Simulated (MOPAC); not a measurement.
**Energy and gradient calculation, with input and output: C₄H₁₂OSi**

- system: C₄H₁₂OSi (Si(OMe)Me3)
- method: AM1, closed shell (MOPAC 23.2.5)

The geometry comes from this level: GFN2-xTB.

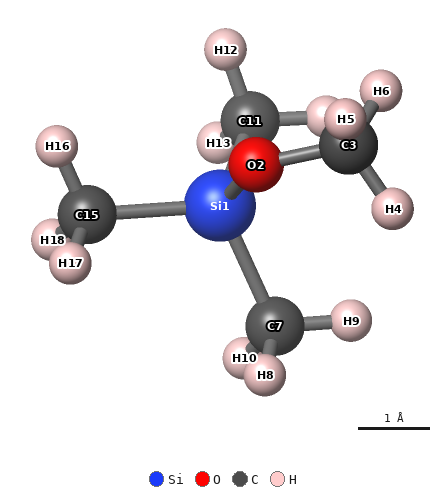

**Figure 1.** The input geometry (ball-and-stick view, seen at a tilt; atoms are numbered from 1 in the order of the input). Bond lengths as drawn: C–H 1.08 to 1.09 Å, C–O 1.40 Å, C–Si 1.90 to 1.91 Å and O–Si 1.64 Å.

Input (calc.mop):
```
AM1 DISP GRADIENTS BONDS 1SCF AUX(PRECISION=6) THREADS=1
gradient of C4H12OSi

Si -0.136310 1 -0.229530 1 -0.222370 1
O -0.126390 1 -0.186740 1 1.415080 1
C 0.440150 1 0.771020 1 2.258670 1
H 1.517880 1 0.847170 1 2.095040 1
H 0.255160 1 0.462380 1 3.288310 1
H -0.009090 1 1.753030 1 2.092650 1
C 1.637790 1 -0.254230 1 -0.931350 1
H 2.228570 1 -1.043300 1 -0.474040 1
H 2.153860 1 0.685540 1 -0.751710 1
H 1.641360 1 -0.424460 1 -2.002980 1
C -1.058640 1 1.273400 1 -0.958040 1
H -2.046250 1 1.377930 1 -0.516620 1
H -1.190270 1 1.178490 1 -2.031110 1
H -0.521480 1 2.201720 1 -0.779000 1
C -1.054500 1 -1.852340 1 -0.565050 1
H -2.047950 1 -1.845120 1 -0.129950 1
H -0.522770 1 -2.704030 1 -0.155030 1
H -1.161120 1 -2.010930 1 -1.632510 1
```

Launch command:
```bash
mopac calc.mop
```

Output:
```
MOPAC v23.2.5
AM1 CALCULATION RESULTS

 *  AM1        - The AM1 Hamiltonian to be used
 *  1SCF       - DO 1 SCF AND THEN STOP
 *  THREADS=1  - MULTI-THREADING NOT USED
 *  AUX        - OUTPUT AUXILIARY INFORMATION
 *  GRADIENTS  - ALL GRADIENTS TO BE PRINTED
 *  DISP       - PRINT DISPERSION AND HYDROGEN BOND ENERGIES
 *  BONDS      - FINAL BOND-ORDER MATRIX TO BE PRINTED
AM1 DISP GRADIENTS BONDS 1SCF AUX(PRECISION=6) THREADS=1
 gradient of C4H12OSi

   ATOM   CHEMICAL          X               Y               Z
  NUMBER   SYMBOL      (ANGSTROMS)     (ANGSTROMS)     (ANGSTROMS)

     1      Si         -0.13631000  *  -0.22953000  *  -0.22237000  *
     2       O         -0.12639000  *  -0.18674000  *   1.41508000  *
     3       C          0.44015000  *   0.77102000  *   2.25867000  *
     4       H          1.51788000  *   0.84717000  *   2.09504000  *
     5       H          0.25516000  *   0.46238000  *   3.28831000  *
     6       H         -0.00909000  *   1.75303000  *   2.09265000  *
     7       C          1.63779000  *  -0.25423000  *  -0.93135000  *
     8       H          2.22857000  *  -1.04330000  *  -0.47404000  *
     9       H          2.15386000  *   0.68554000  *  -0.75171000  *
    10       H          1.64136000  *  -0.42446000  *  -2.00298000  *
    11       C         -1.05864000  *   1.27340000  *  -0.95804000  *
    12       H         -2.04625000  *   1.37793000  *  -0.51662000  *
    13       H         -1.19027000  *   1.17849000  *  -2.03111000  *
    14       H         -0.52148000  *   2.20172000  *  -0.77900000  *
    15       C         -1.05450000  *  -1.85234000  *  -0.56505000  *
    16       H         -2.04795000  *  -1.84512000  *  -0.12995000  *
    17       H         -0.52277000  *  -2.70403000  *  -0.15503000  *
    18       H         -1.16112000  *  -2.01093000  *  -1.63251000  *

          CARTESIAN COORDINATES

    NO.       ATOM           X           Y           Z

     1        Si         -0.1363     -0.2295     -0.2224
     2         O         -0.1264     -0.1867      1.4151
     3         C          0.4401      0.7710      2.2587
     4         H          1.5179      0.8472      2.0950
     5         H          0.2552      0.4624      3.2883
     6         H         -0.0091      1.7530      2.0926
     7         C          1.6378     -0.2542     -0.9314
     8         H          2.2286     -1.0433     -0.4740
     9         H          2.1539      0.6855     -0.7517
    10         H          1.6414     -0.4245     -2.0030
    11         C         -1.0586      1.2734     -0.9580
    12         H         -2.0463      1.3779     -0.5166
    13         H         -1.1903      1.1785     -2.0311
    14         H         -0.5215      2.2017     -0.7790
    15         C         -1.0545     -1.8523     -0.5651
    16         H         -2.0480     -1.8451     -0.1300
    17         H         -0.5228     -2.7040     -0.1550
    18         H         -1.1611     -2.0109     -1.6325

           Empirical Formula: C4 H12 O Si  =    18 atoms

      MOLECULAR POINT GROUP   :   Cs

      RHF CALCULATION, NO. OF DOUBLY OCCUPIED LEVELS = 19

 -------------------------------------------------------------------------------
 AM1 DISP GRADIENTS BONDS 1SCF AUX(PRECISION=6) THREADS=1
 gradient of C4H12OSi

     1SCF WAS SPECIFIED, SO BFGS WAS NOT USED
     SCF FIELD WAS ACHIEVED

                              AM1 CALCULATION

          FINAL HEAT OF FORMATION =        -90.01998 KCAL/MOL =    -376.64361 KJ/MOL

          TOTAL ENERGY            =     -24976.01232 KCAL/MOL = ELECTRONIC ENERGY + CORE-CORE REPULSION
          ENERGY OF ATOMS         =      24885.99233 KCAL/MOL
                              SUM =        -90.01998 KCAL/MOL
          DISPERSION ENERGY       =          0.00000 KCAL/MOL
                              SUM =        -90.01998 KCAL/MOL = FINAL HEAT OF FORMATION

          TOTAL ENERGY            =      -1083.06240 EV
          ELECTRONIC ENERGY       =      -4411.64385 EV
          CORE-CORE REPULSION     =       3328.58145 EV
          COSMO AREA              =        156.46 SQUARE ANGSTROMS
          COSMO VOLUME            =        154.95 CUBIC ANGSTROMS

          GRADIENT NORM           =        202.06853          =       47.62801 PER ATOM
          IONIZATION POTENTIAL    =         10.330059 EV
          HOMO LUMO ENERGIES (EV) =        -10.330  1.339
          NO. OF FILLED LEVELS    =         19
          MOLECULAR WEIGHT        =        104.2237         POINT GROUP:  Cs

          MOLECULAR DIMENSIONS (Angstroms)

            Atom       Atom       Distance
            H    18    H     5     5.68661
            H     8    H    12     4.91283
            H    14    H    16     4.02041

          SCF CALCULATIONS        =          1

          WALL-CLOCK TIME         =      0.020 SECONDS
          COMPUTATION TIME        =      0.018 SECONDS

          LARGEST ATOMIC GRADIENTS

          Atom     Label                     Cartesian Gradients           Cartesian Coordinates       |Gradient|
                                           X          Y          Z        X          Y          Z

             1      Si                  -2.357     -1.843    121.608   -0.13631   -0.22953   -0.22237    121.645
             2       O                   1.384      0.216   -116.166   -0.12639   -0.18674    1.41508    116.174
            15       C                 -20.163    -35.578     -2.761   -1.05450   -1.85234   -0.56505     40.987
             7       C                  37.507     -0.537    -14.561    1.63779   -0.25423   -0.93135     40.238
            11       C                 -19.465     31.632    -15.191   -1.05864    1.27340   -0.95804     40.128
             3       C                   5.814     10.180     24.404    0.44015    0.77102    2.25867     27.074
             5       H                   7.100     11.916    -22.898    0.25516    0.46238    3.28831     26.772
             6       H                  12.373    -22.030      5.115   -0.00909    1.75303    2.09265     25.779
             4       H                 -25.181      0.249      5.021    1.51788    0.84717    2.09504     25.678
            18       H                   1.759      2.355     24.847   -1.16112   -2.01093   -1.63251     25.020

       FINAL  POINT  AND  DERIVATIVES

   PARAMETER     ATOM    TYPE            VALUE        GRADIENT
      1          1 Si    CARTESIAN X    -0.136310     -2.356618  KCAL/ANGSTROM
      2          1 Si    CARTESIAN Y    -0.229530     -1.842878  KCAL/ANGSTROM
      3          1 Si    CARTESIAN Z    -0.222370    121.608479  KCAL/ANGSTROM
      4          2  O    CARTESIAN X    -0.126390      1.384268  KCAL/ANGSTROM
      5          2  O    CARTESIAN Y    -0.186740      0.215897  KCAL/ANGSTROM
      6          2  O    CARTESIAN Z     1.415080   -116.165839  KCAL/ANGSTROM
      7          3  C    CARTESIAN X     0.440150      5.814465  KCAL/ANGSTROM
      8          3  C    CARTESIAN Y     0.771020     10.180283  KCAL/ANGSTROM
      9          3  C    CARTESIAN Z     2.258670     24.403697  KCAL/ANGSTROM
     10          4  H    CARTESIAN X     1.517880    -25.180522  KCAL/ANGSTROM
     11          4  H    CARTESIAN Y     0.847170      0.249265  KCAL/ANGSTROM
     12          4  H    CARTESIAN Z     2.095040      5.021484  KCAL/ANGSTROM
     13          5  H    CARTESIAN X     0.255160      7.099583  KCAL/ANGSTROM
     14          5  H    CARTESIAN Y     0.462380     11.916031  KCAL/ANGSTROM
     15          5  H    CARTESIAN Z     3.288310    -22.898423  KCAL/ANGSTROM
     16          6  H    CARTESIAN X    -0.009090     12.373230  KCAL/ANGSTROM
     17          6  H    CARTESIAN Y     1.753030    -22.029817  KCAL/ANGSTROM
     18          6  H    CARTESIAN Z     2.092650      5.114605  KCAL/ANGSTROM
     19          7  C    CARTESIAN X     1.637790     37.507211  KCAL/ANGSTROM
     20          7  C    CARTESIAN Y    -0.254230     -0.537408  KCAL/ANGSTROM
     21          7  C    CARTESIAN Z    -0.931350    -14.560640  KCAL/ANGSTROM
     22          8  H    CARTESIAN X     2.228570     -9.432863  KCAL/ANGSTROM
     23          8  H    CARTESIAN Y    -1.043300     17.002051  KCAL/ANGSTROM
     24          8  H    CARTESIAN Z    -0.474040    -11.330579  KCAL/ANGSTROM
     25          9  H    CARTESIAN X     2.153860     -7.138275  KCAL/ANGSTROM
     26          9  H    CARTESIAN Y     0.685540    -19.927471  KCAL/ANGSTROM
     27          9  H    CARTESIAN Z    -0.751710     -5.510788  KCAL/ANGSTROM
     28         10  H    CARTESIAN X     1.641360      3.315729  KCAL/ANGSTROM
     29         10  H    CARTESIAN Y    -0.424460      3.897869  KCAL/ANGSTROM
     30         10  H    CARTESIAN Z    -2.002980     23.127428  KCAL/ANGSTROM
     31         11  C    CARTESIAN X    -1.058640    -19.465353  KCAL/ANGSTROM
     32         11  C    CARTESIAN Y     1.273400     31.632021  KCAL/ANGSTROM
     33         11  C    CARTESIAN Z    -0.958040    -15.190775  KCAL/ANGSTROM
     34         12  H    CARTESIAN X    -2.046250     19.464924  KCAL/ANGSTROM
     35         12  H    CARTESIAN Y     1.377930      0.541709  KCAL/ANGSTROM
     36         12  H    CARTESIAN Z    -0.516620    -10.978239  KCAL/ANGSTROM
     37         13  H    CARTESIAN X    -1.190270      1.259648  KCAL/ANGSTROM
     38         13  H    CARTESIAN Y     1.178490      5.024620  KCAL/ANGSTROM
     39         13  H    CARTESIAN Z    -2.031110     22.944812  KCAL/ANGSTROM
     40         14  H    CARTESIAN X    -0.521480    -13.239002  KCAL/ANGSTROM
     41         14  H    CARTESIAN Y     2.201720    -16.142201  KCAL/ANGSTROM
     42         14  H    CARTESIAN Z    -0.779000     -5.527689  KCAL/ANGSTROM
     43         15  C    CARTESIAN X    -1.054500    -20.162895  KCAL/ANGSTROM
     44         15  C    CARTESIAN Y    -1.852340    -35.577725  KCAL/ANGSTROM
     45         15  C    CARTESIAN Z    -0.565050     -2.761396  KCAL/ANGSTROM
     46         16  H    CARTESIAN X    -2.047950     21.011564  KCAL/ANGSTROM
     47         16  H    CARTESIAN Y    -1.845120     -3.357508  KCAL/ANGSTROM
     48         16  H    CARTESIAN Z    -0.129950    -11.352906  KCAL/ANGSTROM
     49         17  H    CARTESIAN X    -0.522770    -14.014174  KCAL/ANGSTROM
     50         17  H    CARTESIAN Y    -2.704030     16.400179  KCAL/ANGSTROM
     51         17  H    CARTESIAN Z    -0.155030    -10.789915  KCAL/ANGSTROM
     52         18  H    CARTESIAN X    -1.161120      1.759078  KCAL/ANGSTROM
     53         18  H    CARTESIAN Y    -2.010930      2.355085  KCAL/ANGSTROM
     54         18  H    CARTESIAN Z    -1.632510     24.846684  KCAL/ANGSTROM

   ATOM   CHEMICAL          X               Y               Z
  NUMBER   SYMBOL      (ANGSTROMS)     (ANGSTROMS)     (ANGSTROMS)

     1      Si         -0.13631000  *  -0.22953000  *  -0.22237000  *
     2       O         -0.12639000  *  -0.18674000  *   1.41508000  *
     3       C          0.44015000  *   0.77102000  *   2.25867000  *
     4       H          1.51788000  *   0.84717000  *   2.09504000  *
     5       H          0.25516000  *   0.46238000  *   3.28831000  *
     6       H         -0.00909000  *   1.75303000  *   2.09265000  *
     7       C          1.63779000  *  -0.25423000  *  -0.93135000  *
     8       H          2.22857000  *  -1.04330000  *  -0.47404000  *
     9       H          2.15386000  *   0.68554000  *  -0.75171000  *
    10       H          1.64136000  *  -0.42446000  *  -2.00298000  *
    11       C         -1.05864000  *   1.27340000  *  -0.95804000  *
    12       H         -2.04625000  *   1.37793000  *  -0.51662000  *
    13       H         -1.19027000  *   1.17849000  *  -2.03111000  *
    14       H         -0.52148000  *   2.20172000  *  -0.77900000  *
    15       C         -1.05450000  *  -1.85234000  *  -0.56505000  *
    16       H         -2.04795000  *  -1.84512000  *  -0.12995000  *
    17       H         -0.52277000  *  -2.70403000  *  -0.15503000  *
    18       H         -1.16112000  *  -2.01093000  *  -1.63251000  *

                             CARTESIAN COORDINATES

   1   Si       -0.136310000    -0.229530000    -0.222370000
   2    O       -0.126390000    -0.186740000     1.415080000
   3    C        0.440150000     0.771020000     2.258670000
   4    H        1.517880000     0.847170000     2.095040000
   5    H        0.255160000     0.462380000     3.288310000
   6    H       -0.009090000     1.753030000     2.092650000
   7    C        1.637790000    -0.254230000    -0.931350000
   8    H        2.228570000    -1.043300000    -0.474040000
   9    H        2.153860000     0.685540000    -0.751710000
  10    H        1.641360000    -0.424460000    -2.002980000
  11    C       -1.058640000     1.273400000    -0.958040000
  12    H       -2.046250000     1.377930000    -0.516620000
  13    H       -1.190270000     1.178490000    -2.031110000
  14    H       -0.521480000     2.201720000    -0.779000000
  15    C       -1.054500000    -1.852340000    -0.565050000
  16    H       -2.047950000    -1.845120000    -0.129950000
  17    H       -0.522770000    -2.704030000    -0.155030000
  18    H       -1.161120000    -2.010930000    -1.632510000

           Empirical Formula: C4 H12 O Si  =    18 atoms

      MOLECULAR POINT GROUP   :   Cs

                  EIGENVALUES
 -37.69560 -29.27098 -28.72263 -28.42412 -27.18253 -17.79365 -15.93249 -15.85356
 -14.15482 -13.77702 -13.73265 -13.25397 -13.24771 -13.07371 -13.06317 -11.76920
 -11.48094 -10.72893 -10.33006   1.33917   1.85960   1.94918   2.20984   4.36621
   4.42885   4.65811   4.68558   4.70206   4.72965   4.74555   4.80839   4.81889
   5.51832   5.57169   5.59873   5.92266

              NET ATOMIC CHARGES AND DIPOLE CONTRIBUTIONS

  ATOM NO.   TYPE          CHARGE      No. of ELECS.   s-Pop       p-Pop
    1         Si           1.356791        2.6432     0.78738     1.85583
    2          O          -0.598621        6.5986     1.83197     4.76665
    3          C           0.010888        3.9891     1.21339     2.77573
    4          H           0.043226        0.9568     0.95677
    5          H           0.086190        0.9138     0.91381
    6          H           0.043288        0.9567     0.95671
    7          C          -0.581776        4.5818     1.27233     3.30944
    8          H           0.086076        0.9139     0.91392
    9          H           0.080747        0.9193     0.91925
   10          H           0.085036        0.9150     0.91496
   11          C          -0.581432        4.5814     1.27240     3.30903
   12          H           0.086209        0.9138     0.91379
   13          H           0.084834        0.9152     0.91517
   14          H           0.080819        0.9192     0.91918
   15          C          -0.545913        4.5459     1.26375     3.28216
   16          H           0.091887        0.9081     0.90811
   17          H           0.091296        0.9087     0.90870
   18          H           0.080453        0.9195     0.91955
 DIPOLE           X         Y         Z       TOTAL
 POINT-CHG.     0.373     0.614     0.186     0.742
 HYBRID         0.165     0.273    -0.426     0.532
 SUM            0.537     0.887    -0.241     1.064

          ATOMIC ORBITAL ELECTRON POPULATIONS

     Atom    s        px        py        pz
    1 Si   0.78738   0.66760   0.67589   0.51234
    2  O   1.83197   1.78514   1.56196   1.41956
    3  C   1.21339   0.95086   0.89062   0.93424
    4  H   0.95677
    5  H   0.91381
    6  H   0.95671
    7  C   1.27233   1.19568   1.04421   1.06955
    8  H   0.91392
    9  H   0.91925
   10  H   0.91496
   11  C   1.27240   1.08893   1.14899   1.07111
   12  H   0.91379
   13  H   0.91517
   14  H   0.91918
   15  C   1.26375   1.08683   1.15256   1.04278
   16  H   0.90811
   17  H   0.90870
   18  H   0.91955

          BONDING CONTRIBUTION OF EACH M.O.

  0.9898  1.7417  1.7392  1.7744  1.4970  1.8993  1.3090  1.5177  2.0220  2.0435
  2.0258  2.0305  2.0289  2.0311  1.9189  1.5818  1.7207  1.6067  1.2825 -1.5169
 -1.8039 -1.8103 -2.0187 -2.0188 -1.9703 -1.9542 -1.9571 -1.9539 -1.9540 -1.9725
 -1.9534 -1.9883 -2.0122 -1.9806 -2.0173 -1.8779

            (VALENCIES)   BOND ORDERS

     1 Si     (3.490)    15  C 0.889     7  C 0.847    11  C 0.847     2  O 0.820     5  H 0.017     3  C 0.016

     2  O     (1.913)     3  C 0.970     1 Si 0.820    11  C 0.029     7  C 0.029     6  H 0.021     4  H 0.021

     3  C     (3.888)     2  O 0.970     4  H 0.962     6  H 0.962     5  H 0.959     1 Si 0.016    15  C 0.015

     4  H     (0.998)     3  C 0.962     2  O 0.021

     5  H     (0.993)     3  C 0.959     1 Si 0.017

     6  H     (0.998)     3  C 0.962     2  O 0.021

     7  C     (3.840)     9  H 0.981     8  H 0.980    10  H 0.980     1 Si 0.847     2  O 0.029

     8  H     (0.993)     7  C 0.980

     9  H     (0.993)     7  C 0.981

    10  H     (0.993)     7  C 0.980

    11  C     (3.840)    14  H 0.981    12  H 0.980    13  H 0.980     1 Si 0.847     2  O 0.029

    12  H     (0.993)    11  C 0.980

    13  H     (0.993)    11  C 0.980

    14  H     (0.993)    11  C 0.981

    15  C     (3.866)    17  H 0.979    16  H 0.979    18  H 0.979     1 Si 0.889     3  C 0.015

    16  H     (0.992)    15  C 0.979

    17  H     (0.992)    15  C 0.979

    18  H     (0.994)    15  C 0.979

 *                    *
 * JOB ENDED NORMALLY *
 *                    *

 TOTAL JOB TIME:             0.03 SECONDS

 == MOPAC DONE ==
```

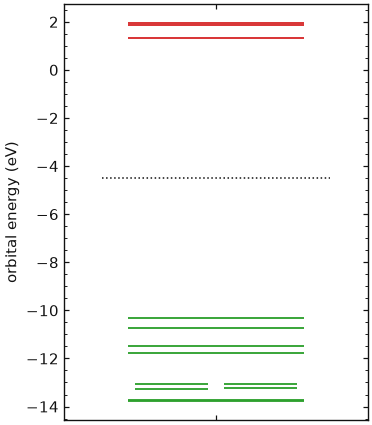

**Figure 2.** Orbital energies near the frontier; the dotted line parts filled from empty levels, and levels within 0.02 eV of each other stand side by side. Highest filled −10.33 eV, lowest empty 1.34 eV, 11.67 eV apart.

Summary:

- outcome: converged
- total energy: −39.801809 hartree
- dispersion energy: 0.000000 hartree
- heat of formation: −90.02 kcal/mol
- basis functions: 36
- largest force: 5.275 eV/Å
- HOMO: −10.33 eV
- LUMO: 1.34 eV
- dipole moment: 1.06 D
- hardware: 1 thread of Arm Neoverse N1, 98 GiB of memory available, shared host
- peak memory: 0.072 GiB

MOPAC's energies along a path are heats of formation.
